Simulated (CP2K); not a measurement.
# C2H7N (ethanamine) at BLYP-D3(BJ)/DZVP-MOLOPT-SR-GTH (core potential)

What is the vertical ionisation energy of C2H7N (ethanamine) at BLYP-D3(BJ)/DZVP-MOLOPT-SR-GTH (core potential)? 

The results are computed with CP2K 2026.2.

2 further runs of the same task are left out: 2 set aside as unsound or not needed.

## Step 1: The structure to begin with

C2H7N has 10 atoms, charge 0, and is taken as a singlet. As SMILES, `CCN`. The shape is that of a PBE0-D4/def2-TZVP optimisation. This is one conformer, not always the lowest.

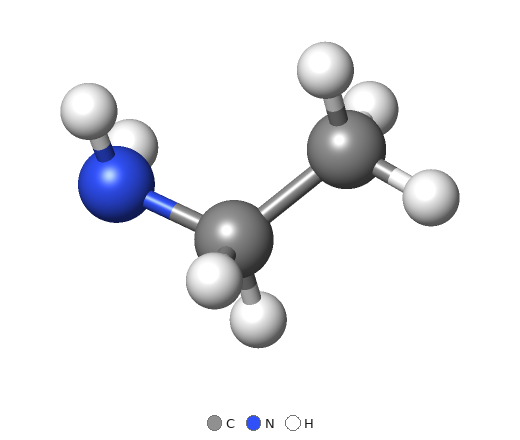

The structure, seen from a chosen angle (carbon grey, nitrogen blue, hydrogen white).

## Step 2: A single-point energy at BLYP-D3(BJ)/DZVP-MOLOPT-SR-GTH (core potential)

The input, run.inp:

```
&GLOBAL
    PROJECT_NAME run
    RUN_TYPE ENERGY
    PRINT_LEVEL MEDIUM
&END GLOBAL

&FORCE_EVAL
    METHOD Quickstep
    &DFT
        BASIS_SET_FILE_NAME BASIS_MOLOPT
        POTENTIAL_FILE_NAME GTH_POTENTIALS
        &QS
            METHOD GPW
            EPS_DEFAULT 1.0E-10
        &END QS
        &MGRID
            CUTOFF 400
            REL_CUTOFF 50
            NGRIDS 4
        &END MGRID
        &POISSON
            PERIODIC NONE
            POISSON_SOLVER MULTIPOLE
        &END POISSON
        &SCF
            SCF_GUESS ATOMIC
            EPS_SCF 1.0E-06
            MAX_SCF 50
            &OT
                MINIMIZER DIIS
                PRECONDITIONER FULL_SINGLE_INVERSE
            &END OT
            &OUTER_SCF
                EPS_SCF 1.0E-06
                MAX_SCF 10
            &END OUTER_SCF
        &END SCF
        &XC
            &XC_FUNCTIONAL BLYP
            &END XC_FUNCTIONAL
            &VDW_POTENTIAL
                POTENTIAL_TYPE PAIR_POTENTIAL
                &PAIR_POTENTIAL
                    TYPE DFTD3(BJ)
                    PARAMETER_FILE_NAME dftd3.dat
                    REFERENCE_FUNCTIONAL BLYP
                    R_CUTOFF 15
                &END PAIR_POTENTIAL
            &END VDW_POTENTIAL
        &END XC
        &PRINT
            &MOMENTS
                PERIODIC F
                REFERENCE COM
                MAX_MOMENT 1
            &END MOMENTS
            &MO_CUBES
                NLUMO 1
                NHOMO -1
                WRITE_CUBE F
            &END MO_CUBES
            &HIRSHFELD OFF
            &END HIRSHFELD
        &END PRINT
    &END DFT
    &SUBSYS
        &CELL
            ABC 10.4 9.6 9.8
            PERIODIC NONE
        &END CELL
        &COORD
            SCALED T
            C    0.41436058   0.55990625   0.42138776
            C    0.49754327   0.44056250   0.47272449
            N    0.60501442   0.47991667   0.55939796
            H    0.33576442   0.52218750   0.35705102
            H    0.47120673   0.63340625   0.36105102
            H    0.37195673   0.61745833   0.50659184
            H    0.53617788   0.38235417   0.38585714
            H    0.43808173   0.36659375   0.52970408
            H    0.57303365   0.53157292   0.64294898
            H    0.66423558   0.54623958   0.50920408
        &END COORD
        &KIND C
            BASIS_SET DZVP-MOLOPT-SR-GTH-q4
            POTENTIAL GTH-BLYP-q4
        &END KIND
        &KIND N
            BASIS_SET DZVP-MOLOPT-SR-GTH-q5
            POTENTIAL GTH-BLYP-q5
        &END KIND
        &KIND H
            BASIS_SET DZVP-MOLOPT-SR-GTH-q1
            POTENTIAL GTH-BLYP-q1
        &END KIND
    &END SUBSYS
&END FORCE_EVAL
```

Command:

```bash
$ OMP_NUM_THREADS=1 cp2k.psmp run.inp > run.out
```

The log of the run:

```text
CP2K| version string:                                       CP2K version 2026.2
[...]
 GLOBAL| Method name                                                        CP2K
[...]
 GLOBAL| Run type                                                         ENERGY
[...]
 DFT| Spin restricted Kohn-Sham (RKS) calculation                            RKS
 DFT| Multiplicity                                                             1
[...]
 DFT| Charge                                                                   0
[...]
 FUNCTIONAL| BECKE88:
 FUNCTIONAL| LYP:
[...]
 QS| Method:                                                                 GPW
[...]
 QS| Density cutoff [a.u.]:                                                200.0
[...]
 QS| Relative density cutoff [a.u.]:                                        25.0
[...]
                             - Atoms:                                         10
[...]
                             - Spherical basis functions:                     74
[...]
 Number of electrons:                                                         20
[...]
     1 OT DIIS     0.80E-01    1.5     0.19653241       -23.4128847135 -2.34E+01
[...]
    21 OT DIIS     0.80E-01    2.1     0.00000057       -25.4262881679 -9.91E-11
  *** SCF run converged in    21 steps ***
[...]
  Overlap energy of the core charge distribution:               0.00000154106540
  Self energy of the core charge distribution:                -61.50670021412257
  Core Hamiltonian energy:                                     19.47020140135876
  Hartree energy:                                              25.14741489558607
  Exchange-correlation energy:                                 -8.52634653571079
  Dispersion energy:                                           -0.01085925612493
  Total energy:                                               -25.42628816794807
[...]
                     Mulliken Population Analysis
 #  Atom  Element  Kind  Atomic population                           Net charge
       1     C        1          4.259142                             -0.259142
       2     C        1          4.105222                             -0.105222
       3     N        2          5.176404                             -0.176404
       4     H        3          0.929920                              0.070080
       5     H        3          0.934608                              0.065392
       6     H        3          0.934626                              0.065374
       7     H        3          0.925868                              0.074132
       8     H        3          0.925834                              0.074166
       9     H        3          0.904180                              0.095820
      10     H        3          0.904195                              0.095805
 # Total charge                             20.000000                 -0.000000
[...]
  Dipole moment [Debye]
    X= -0.6582651E+00 Y=  0.1066958E+01 Z= -0.3605433E+00  Total=      1.3044934
[...]
 HOMO - LUMO gap [eV] :    8.193626
 ENERGY| Total FORCE_EVAL ( QS ) energy [hartree]            -25.426288167948066
[...]
```

Wall time 39 s (1 thread of Intel Xeon Platinum 8488C (Sapphire Rapids), shared host); peak memory 0.83 GiB.

## Step 3: The doublet cation, same level

The input, calc.inp:

```
&FORCE_EVAL
  METHOD QS
  &DFT
    BASIS_SET_FILE_NAME BASIS_MOLOPT
    POTENTIAL_FILE_NAME GTH_POTENTIALS
    CHARGE 1
    MULTIPLICITY 2
    UKS T
    # Quickstep
    &QS
      METHOD GPW
      EPS_DEFAULT 1.0E-10
    &END QS
    &MGRID
      CUTOFF 400
      REL_CUTOFF 50
      NGRIDS 4
    &END MGRID
    &POISSON
      PERIODIC NONE
      POISSON_SOLVER MULTIPOLE
    &END POISSON
    &SCF
      SCF_GUESS ATOMIC
      EPS_SCF 1.0E-06
      MAX_SCF 50
      &OT ON
        MINIMIZER DIIS
        PRECONDITIONER FULL_ALL
      &END OT
      &OUTER_SCF
        EPS_SCF 1.0E-06
        MAX_SCF 10
      &END OUTER_SCF
    &END SCF
    &XC
      &XC_FUNCTIONAL BLYP
      &END XC_FUNCTIONAL
      &VDW_POTENTIAL
        POTENTIAL_TYPE PAIR_POTENTIAL
        &PAIR_POTENTIAL
          TYPE DFTD3(BJ)
          PARAMETER_FILE_NAME dftd3.dat
          REFERENCE_FUNCTIONAL BLYP
          R_CUTOFF 15
        &END PAIR_POTENTIAL
      &END VDW_POTENTIAL
    &END XC
    # extra output
    &PRINT
      &MOMENTS
        PERIODIC F
        REFERENCE COM
        MAX_MOMENT 1
      &END MOMENTS
      &MO_CUBES
        NLUMO 5
        NHOMO -1
        WRITE_CUBE F
      &END MO_CUBES
      &HIRSHFELD OFF
      &END HIRSHFELD
    &END PRINT
  &END DFT
  # atoms, cell and kinds
  &SUBSYS
    &CELL
      ABC [angstrom] 10.4 9.6 9.8
      PERIODIC NONE
    &END CELL
    &COORD
      C     -0.786000     0.493000    -0.521100
      C      0.079100    -0.652700    -0.018000
      N      1.196800    -0.274900     0.831400
      H     -1.603400     0.130900    -1.151600
      H     -0.194800     1.198600    -1.112400
      H     -1.227000     1.045500     0.313900
      H      0.480900    -1.211500    -0.869300
      H     -0.539300    -1.362800     0.540400
      H      0.864200     0.221000     1.650200
      H      1.812700     0.361800     0.339500
    &END COORD
    &TOPOLOGY
      &CENTER_COORDINATES
      &END CENTER_COORDINATES
    &END TOPOLOGY
    &KIND C
      BASIS_SET DZVP-MOLOPT-SR-GTH-q4
      POTENTIAL GTH-BLYP-q4
    &END KIND
    &KIND N
      BASIS_SET DZVP-MOLOPT-SR-GTH-q5
      POTENTIAL GTH-BLYP-q5
    &END KIND
    &KIND H
      BASIS_SET DZVP-MOLOPT-SR-GTH-q1
      POTENTIAL GTH-BLYP-q1
    &END KIND
  &END SUBSYS
&END FORCE_EVAL
&GLOBAL
  PROJECT calc
  RUN_TYPE ENERGY
  PRINT_LEVEL MEDIUM
&END GLOBAL
```

Command:

```bash
$ OMP_NUM_THREADS=1 cp2k.psmp calc.inp > calc.out
```

The log of the run:

```text
CP2K| version string:                                       CP2K version 2026.2
[...]
 GLOBAL| Method name                                                        CP2K
[...]
 GLOBAL| Run type                                                         ENERGY
[...]
 DFT| Spin unrestricted (spin-polarized) Kohn-Sham calculation               UKS
 DFT| Multiplicity                                                             2
[...]
 DFT| Charge                                                                   1
[...]
 FUNCTIONAL| BECKE88:
 FUNCTIONAL| LYP:
[...]
 QS| Method:                                                                 GPW
[...]
 QS| Density cutoff [a.u.]:                                                200.0
[...]
 QS| Relative density cutoff [a.u.]:                                        25.0
[...]
                             - Atoms:                                         10
[...]
                             - Spherical basis functions:                     74
[...]
 Number of electrons:                                                         10
[...]
     1 OT DIIS     0.15E+00    3.6     0.12177566       -22.8091816524 -2.28E+01
[...]
    49 OT DIIS     0.15E+00    3.1     0.00000087       -25.0941143786 -1.87E-09
  *** SCF run converged in    49 steps ***
[...]
  Overlap energy of the core charge distribution:               0.00000154106585
  Self energy of the core charge distribution:                -61.50670021412257
  Core Hamiltonian energy:                                     19.10489271134090
  Hartree energy:                                              25.51405489909381
  Exchange-correlation energy:                                 -8.19550405995197
  Dispersion energy:                                           -0.01085925607556
  Total energy:                                               -25.09411437864954
[...]
                     Mulliken Population Analysis
 #  Atom  Element  Kind  Atomic population (alpha,beta) Net charge  Spin moment
       1     C        1         2.139733     1.998773    -0.138505     0.140960
       2     C        1         2.035840     1.995233    -0.031074     0.040607
       3     N        2         2.738186     1.967337     0.294477     0.770850
       4     H        3         0.453786     0.430463     0.115751     0.023324
       5     H        3         0.451198     0.454175     0.094627    -0.002977
       6     H        3         0.451184     0.454179     0.094637    -0.002995
       7     H        3         0.450633     0.435531     0.113836     0.015101
       8     H        3         0.450580     0.435545     0.113874     0.015035
       9     H        3         0.414428     0.414360     0.171212     0.000069
      10     H        3         0.414431     0.414404     0.171164     0.000027
 # Total charge and spin       10.000000     9.000000     1.000000     1.000000
[...]
  Dipole moment [Debye]
    X=  0.1256409E+01 Y=  0.7169985E+00 Z=  0.9870883E+00  Total=      1.7512835
[...]
 WARNING : did not converge in ot_eigensolver
 number of iterations          299  exceeded maximum
 current gradient / target gradient   4.2955856224136810E-005  /    1.0000000000000001E-005
[...]
 HOMO - LUMO gap [eV] :    1.562078
 ENERGY| Total FORCE_EVAL ( QS ) energy [hartree]            -25.094114378649540
[...]
```

Wall time 2.7 min (1 thread of Intel Xeon Platinum 8488C (Sapphire Rapids), shared host); peak memory 1 GiB.

## Step 4: Summary of results

At BLYP-D3(BJ)/DZVP-MOLOPT-SR-GTH (core potential):

| quantity | value |
| --- | --- |
| singlet C2H7N: total energy | -25.42629 Eh |
| singlet C2H7N: dipole moment | 1.30 D |
| singlet C2H7N: HOMO energy | -5.16 eV |
| singlet C2H7N: LUMO energy | 3.04 eV |
| singlet C2H7N: HOMO–LUMO gap | 8.19 eV |
| singlet C2H7N: dispersion energy | -28.51 kJ/mol |
| doublet cation: total energy | -25.09411 Eh |
| doublet cation: HOMO energy (highest over α and β) | -14.31 eV |
| doublet cation: LUMO energy (lowest over α and β) | -12.74 eV |
| doublet cation: dispersion energy | -28.51 kJ/mol |
| doublet cation: ⟨S²⟩ | 0.753 |
| vertical ionisation energy (to the doublet cation) | 9.039 eV |

Removing an electron at fixed nuclei costs 9.04 eV (208 kcal/mol). −ε(HOMO) before ionisation, 5.16 eV, is 3.88 eV below this ionisation energy.
